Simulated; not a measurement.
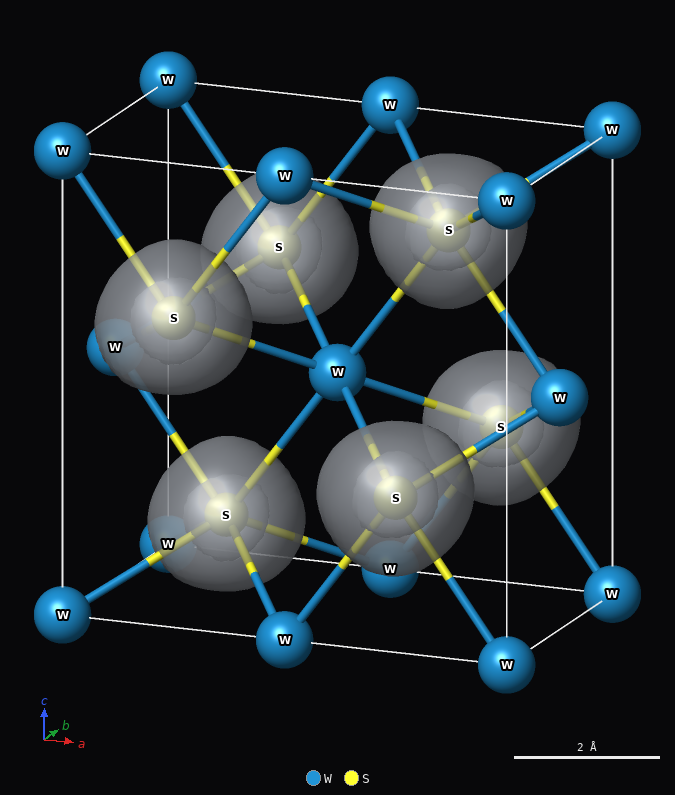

WS. Isosurface of the electron localisation function at 0.75 (grey), seen slightly off an axis. Core shells and regions of very low density are left out. Sticks mark near contacts.

Space group P6₃/mmc (the run itself found Pmma); started from the nickel arsenide prototype, which need not be the ambient phase; not relaxed (largest force 1.3 eV/Å); the SCF solution may not be the lowest one; Hubbard U of 6.2 eV on W d only; the program warned that a lower state may break the symmetry and another magnetic order may lie lower; spin-polarised.

Computed with an electronic-structure code, DFT PBE+U, scalar-relativistic, plane waves, PAW.

Core electrons are frozen (PAW), and the valence fields are smoothed inside the atomic spheres.

Q: Where are the electrons localised?

A: At this value the surface marks out four regions wrapped around S (the valence shell of each), counted in one cell of 8 atoms. Any copies at cell faces, edges or corners count once. Profiles from the grid: W–S (2.77 Å): the ELF peaks at about 0.85 in the valence shell of S, 0.8 Å from its nucleus, and drops to about 0.25 between the two atoms.

The PBE+U single point behind this (8 atoms in its input) needed 11 min (wall time) on one thread of Intel Xeon at 2.5 GHz (Skylake/Cascade Lake), with a peak memory of 1.9 GiB. The command was `dft run input.yaml --threads 1 --pin off --max-ram 2560MiB --backend cpu --events-out ev --progress --plain --runs-dir out`. The host was shared, and the program was a development build.
